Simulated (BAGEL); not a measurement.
**CASPT2(17,12)/6-31G(d) (density fitting with cc-pvqz-jkfit, spherical functions) run of [CF2]+ (SMILES F[C+]F)**

Aim: the vertical doublet–quartet gap of [CF2]+ at CASPT2(17,12)/6-31G* (density fitting with cc-pvqz-jkfit, spherical functions), from 2 runs. 

The calculation is run with BAGEL 1.2.2.

3 further runs of the same task are left out: 3 set aside as unsound or not needed.

## 1. The molecule

The species is [CF2]+ (3 atoms), meant as a doublet with charge +1. SMILES: `F[C+]F`. The shape is that of a PBE0-D4/def2-TZVP optimisation.

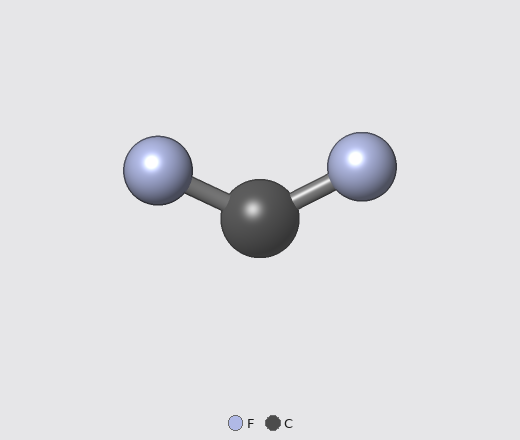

Viewed from a chosen angle; fluorine light blue, carbon dark grey.

## 2. The energy at CASPT2(17,12)/6-31G(d) (density fitting with cc-pvqz-jkfit, spherical functions)

File input.json:

```json
{ "bagel": [

{
  "title": "molecule",
  "basis": "6-31gs.json",
  "df_basis": "cc-pvqz-jkfit",
  "angstrom": true,
  "geometry": [
    { "atom": "F", "xyz": [       0.379110,       0.972980,       0.316190 ] },
    { "atom": "C", "xyz": [       0.275710,      -0.221360,       0.127270 ] },
    { "atom": "F", "xyz": [      -0.654830,      -0.751620,      -0.443470 ] }
  ]
},

{
  "title": "hf",
  "charge": 2
},

{
  "title": "casscf",
  "nstate": 1,
  "nact": 12,
  "nclosed": 3,
  "charge": 1,
  "nspin": 1,
  "maxiter": 200,
  "natocc": true
},

{
  "title": "print",
  "file": "orbitals.molden",
  "orbitals": true
},

{
  "title": "smith",
  "method": "caspt2",
  "ms": true,
  "xms": true,
  "sssr": true,
  "shift": 0.0,
  "ncore": 3
}

]}
```

The basis set 6-31G* is read from a file made from the Basis Set Exchange's data (not shown).

On the command line:

```console
BAGEL_NUM_THREADS=1 BAGEL input.json > input.out
```

Output:

```text
* using 1 threads per process

  ===============================================================
  ===============================================================

  *** Geometry ***

  { "atom" : "F", "xyz" : [      0.716414,      1.838666,      0.597513 ] },
  { "atom" : "C", "xyz" : [      0.521016,     -0.418310,      0.240505 ] },
  { "atom" : "F", "xyz" : [     -1.237449,     -1.420356,     -0.838037 ] },

  Number of auxiliary basis functions:      318

  Since a DF basis is specified, we compute 2- and 3-index integrals:
    o Being stored without compression. Storage requirement is 0.004 GB

  Number of basis functions:       42
  Number of electrons      :       24

    * METHOD: MOLECULE                             0.07

  *** RHF ***

  === Nuclear Repulsion ===
    67.0332566934

      * DIIS with orbital gradients will be used.

  === RHF iteration (6-31gs.json) ===
      0       -235.15553306          0.05073787           0.01
      1       -235.28049390          0.04033058           0.01
      2       -235.41790903          0.00487753           0.01
      3       -235.42030654          0.00078750           0.01
      4       -235.42044789          0.00016358           0.01
      5       -235.42045689          0.00005365           0.01
      6       -235.42045801          0.00001694           0.01
      7       -235.42045812          0.00000394           0.01
      8       -235.42045812          0.00000178           0.01
      9       -235.42045812          0.00000084           0.01
     10       -235.42045812          0.00000021           0.01
     11       -235.42045812          0.00000005           0.01
     12       -235.42045812          0.00000002           0.01
     13       -235.42045812          0.00000001           0.01
    * SCF iteration converged.

    * Permanent dipole moment:
           (   -0.913591,     0.733491,    -0.421727) a.u.

    * METHOD: HF                                   0.20

  ---------------------------
      CASSCF calculation
  ---------------------------

    * nstate   :      1
    * nclosed  :      3
    * nact     :     12
    * nvirt    :     27
  === CASSCF iteration (6-31gs.json) ===

    * Using the second-order algorithm

      0  0      -236.31942371     3.23e-02      5.22

      1  0      -236.38748239     4.50e-03      5.56

      2  0      -236.40294680     1.15e-03      4.88

      3  0      -236.40452028     5.73e-04      4.85

      4  0      -236.40476565     2.71e-04      4.95

      5  0      -236.40481203     1.21e-04      5.21

      6  0      -236.40482100     5.36e-05      5.11

      7  0      -236.40482274     2.37e-05      5.24

      8  0      -236.40482308     1.05e-05      5.36

      9  0      -236.40482314     4.65e-06      5.11

     10  0      -236.40482315     2.06e-06      5.23

     11  0      -236.40482316     9.09e-07      5.38

     12  0      -236.40482316     4.02e-07      5.29

     13  0      -236.40482316     1.77e-07      5.41

     14  0      -236.40482316     7.84e-08      5.14

     15  0      -236.40482316     3.46e-08      4.86

     16  0      -236.40482316     1.53e-08      5.13

     17  0      -236.40482316     6.75e-09      5.09

    * Second-order optimization converged. *

     guess   0:   closed 11111111....         open ........1...

  === FCI iteration ===

      0  0      -236.27262300     1.82e-03      0.22
      1  0      -236.38474831     8.06e-04      0.23
      2  0      -236.40225099     3.10e-04      0.24
      3  0      -236.40440077     1.30e-04      0.23
      4  0      -236.40476274     4.61e-05      0.23
      5  0      -236.40481377     1.90e-05      0.22
      6  0      -236.40482134     7.65e-06      0.23
      7  0      -236.40482280     3.31e-06      0.23
      8  0      -236.40482309     1.38e-06      0.22
      9  0      -236.40482314     6.29e-07      0.21
     10  0      -236.40482316     2.49e-07      0.22
     11  0      -236.40482316     1.02e-07      0.20
     12  0      -236.40482316     3.82e-08      0.22
     13  0      -236.40482316     1.48e-08      0.22
     14  0      -236.40482316     4.75e-09      0.22
     15  0      -236.40482316     1.75e-09      0.23
     16  0      -236.40482316     6.56e-10      0.22
     17  0      -236.40482316     3.15e-10      0.21
     18  0      -236.40482316     1.39e-10      0.22
     19  0 *    -236.40482316     5.62e-11      0.22

     * ci vector, state   0, <S^2> = 0.7500
       22222222a...    -0.9729904381
       222222.2a2..    -0.0625054227
       22222.22a2..    -0.0535780667

    * METHOD: CASSCF                              97.88

    * METHOD: PRINT                                0.01

  === SMITH program ===

    * freezing 3 orbitals

    * Approximate memory requirement for SMITH calulation per MPI process:
      o Storage requirement for T-amplitude, lambda, and residual is 0.00 GB
      o Storage requirement for MO integrals is 0.00 GB
    * Calculating and saving rdm4f

    * Third and Fock-weighted fourth order RDM ( 1, 1) evaluation
      will be done with 2 passes

    * Zeroth order energy : state  0      -23.1817450608

    * CASPT2 iteration is performed using redundant basis

      ---- iteration ----

        0    -0.30356613     0.01135093      1.34
        1    -0.30521974     0.00083880      1.29
        2    -0.30523807     0.00008428      1.37
        3    -0.30523822     0.00000881      1.44
        4    -0.30523822     0.00000112      1.41
        5    -0.30523822     0.00000011      1.41

      -------------------

    * CASPT2 energy : state  0     -236.7100613755
        reference weight              0.9363364896

    * METHOD: SMITH                               84.24

  ===============================================================
```

Wall time 3.1 min (1 thread of AMD EPYC 7R43 (Zen 3), shared host); peak memory 13 GiB.

## 3. The quartet at the same level

File input.json:

```json
{ "bagel" : [

{
  "title" : "molecule",
  "basis" : "6-31gs.json",
  "df_basis" : "cc-pvqz-jkfit",
  "angstrom" : "true",
  "geometry" : [
    { "atom" : "F", "xyz" : [    0.379110,    0.972980,    0.316190 ] },
    { "atom" : "C", "xyz" : [    0.275710,   -0.221360,    0.127270 ] },
    { "atom" : "F", "xyz" : [   -0.654830,   -0.751620,   -0.443470 ] }
  ]
},
{
  "title" : "hf",
  "charge" : 2
},
{
  "title" : "casscf",
  "nstate" : 1,
  "nact" : 12,
  "nclosed" : 3,
  "charge" : 1,
  "nspin" : 3,
  "maxiter" : 200,
  "natocc" : "true"
},
{
  "title" : "print",
  "file" : "orbitals.molden",
  "orbitals" : "true"
},
{
  "title" : "smith",
  "method" : "caspt2",
  "ms" : "true",
  "xms" : "true",
  "sssr" : "true",
  "shift" : 0.0,
  "ncore" : 3
}

]}
```

The basis set 6-31G* is read from a file made from the Basis Set Exchange's data (not shown).

On the command line:

```console
BAGEL_NUM_THREADS=1 BAGEL input.json > input.out
```

Output:

```text
* using 1 threads per process

  ===============================================================
  ===============================================================

  *** Geometry ***

  { "atom" : "F", "xyz" : [      0.716414,      1.838666,      0.597513 ] },
  { "atom" : "C", "xyz" : [      0.521016,     -0.418310,      0.240505 ] },
  { "atom" : "F", "xyz" : [     -1.237449,     -1.420356,     -0.838037 ] },

  Number of auxiliary basis functions:      318

  Since a DF basis is specified, we compute 2- and 3-index integrals:
    o Being stored without compression. Storage requirement is 0.004 GB

  Number of basis functions:       42
  Number of electrons      :       24

    * METHOD: MOLECULE                             0.08

  *** RHF ***

  === Nuclear Repulsion ===
    67.0332566934

      * DIIS with orbital gradients will be used.

  === RHF iteration (6-31gs.json) ===
      0       -235.15553306          0.05073787           0.01
      1       -235.28049390          0.04033058           0.01
      2       -235.41790903          0.00487753           0.01
      3       -235.42030654          0.00078750           0.01
      4       -235.42044789          0.00016358           0.01
      5       -235.42045689          0.00005365           0.01
      6       -235.42045801          0.00001694           0.01
      7       -235.42045812          0.00000394           0.01
      8       -235.42045812          0.00000178           0.01
      9       -235.42045812          0.00000084           0.01
     10       -235.42045812          0.00000021           0.01
     11       -235.42045812          0.00000005           0.01
     12       -235.42045812          0.00000002           0.01
     13       -235.42045812          0.00000001           0.01
    * SCF iteration converged.

    * Permanent dipole moment:
           (   -0.913591,     0.733491,    -0.421727) a.u.

    * METHOD: HF                                   0.18

  ---------------------------
      CASSCF calculation
  ---------------------------

    * nstate   :      1
    * nclosed  :      3
    * nact     :     12
    * nvirt    :     27
  === CASSCF iteration (6-31gs.json) ===

    * Using the second-order algorithm

      0  0      -235.98088276     4.46e-02      2.67

      1  0      -236.05849632     6.61e-03      2.68

      2  0      -236.07335433     1.54e-03      2.39

      3  0      -236.07477905     4.31e-04      2.21

      4  0      -236.07493191     1.44e-04      2.71

      5  0      -236.07495378     5.69e-05      2.69

      6  0      -236.07495721     2.39e-05      2.65

      7  0      -236.07495778     1.01e-05      2.70

      8  0      -236.07495787     4.26e-06      2.68

      9  0      -236.07495789     1.79e-06      2.62

     10  0      -236.07495789     7.49e-07      3.03

     11  0      -236.07495789     3.15e-07      3.25

     12  0      -236.07495789     1.35e-07      2.70

     13  0      -236.07495789     6.20e-08      2.72

     14  0      -236.07495789     3.44e-08      2.70

     15  0      -236.07495789     2.44e-08      2.83

     16  0      -236.07495789     2.01e-08      3.22

     17  0      -236.07495789     1.73e-08      2.94

     18  0      -236.07495789     1.51e-08      2.80

     19  0      -236.07495789     1.32e-08      3.10

     20  0      -236.07495789     1.15e-08      2.77

     21  0      -236.07495789     1.01e-08      2.77

     22  0      -236.07495789     8.84e-09      2.73

    * Second-order optimization converged. *

     guess   0:   closed 1111111.....         open .......111..

  === FCI iteration ===

      0  0      -235.95801728     2.23e-03      0.12
      1  0      -236.06059578     9.06e-04      0.11
      2  0      -236.07318587     3.18e-04      0.11
      3  0      -236.07467614     1.23e-04      0.11
      4  0      -236.07491831     4.41e-05      0.11
      5  0      -236.07494815     2.08e-05      0.11
      6  0      -236.07495478     9.58e-06      0.11
      7  0      -236.07495683     5.85e-06      0.12
      8  0      -236.07495761     3.56e-06      0.12
      9  0      -236.07495784     1.66e-06      0.11
     10  0      -236.07495788     7.82e-07      0.11
     11  0      -236.07495789     3.13e-07      0.11
     12  0      -236.07495789     1.24e-07      0.11
     13  0      -236.07495789     5.05e-08      0.11
     14  0      -236.07495789     2.18e-08      0.11
     15  0      -236.07495789     8.75e-09      0.11
     16  0      -236.07495789     3.25e-09      0.11
     17  0      -236.07495789     1.33e-09      0.11
     18  0      -236.07495789     5.62e-10      0.11
     19  0      -236.07495789     2.31e-10      0.11
    ** throwing out 1 trial vectors **
     20  0      -236.07495789     1.12e-10      0.12
    ** throwing out 1 trial vectors **
     21  0 *    -236.07495789     7.40e-11      0.11

     * ci vector, state   0, <S^2> = 3.7500
       2222222aaa..     0.9677742682
       222a22a22a..     0.0953528230
       222222abaaa.    -0.0908164517
       222222a2a..a     0.0809981952
       22222ba2aaa.     0.0654603099
       22222aa2a2..     0.0593226504
       22222aa2aab.    -0.0524940732

    * METHOD: CASSCF                              66.25

    * METHOD: PRINT                                0.01

  === SMITH program ===

    * freezing 3 orbitals

    * Approximate memory requirement for SMITH calulation per MPI process:
      o Storage requirement for T-amplitude, lambda, and residual is 0.00 GB
      o Storage requirement for MO integrals is 0.00 GB
    * Calculating and saving rdm4f

    * Zeroth order energy : state  0      -22.4339496958

    * CASPT2 iteration is performed using redundant basis

      ---- iteration ----

        0    -0.31886575     0.00820577      1.32
        1    -0.31973048     0.00047587      1.30
        2    -0.31973743     0.00004093      1.30
        3    -0.31973748     0.00000348      1.21
        4    -0.31973748     0.00000038      1.17

      -------------------

    * CASPT2 energy : state  0     -236.3946953675
        reference weight              0.9273268914

    * METHOD: SMITH                               61.34

  ===============================================================
```

Wall time 2.1 min (1 thread of AMD EPYC 7R43 (Zen 3), shared host); peak memory 12 GiB.

## 4. Results

Level: CASPT2(17,12)/6-31G* (density fitting with cc-pvqz-jkfit, spherical functions), 3 core orbitals frozen.

| quantity | value |
| --- | --- |
| doublet: total energy | -236.71006 Eh |
| quartet: total energy | -236.39470 Eh |
| vertical energy of the quartet above the doublet | 8.582 eV |

In words: At this shape the quartet lies 8.58 eV (828 kJ/mol) above the doublet.
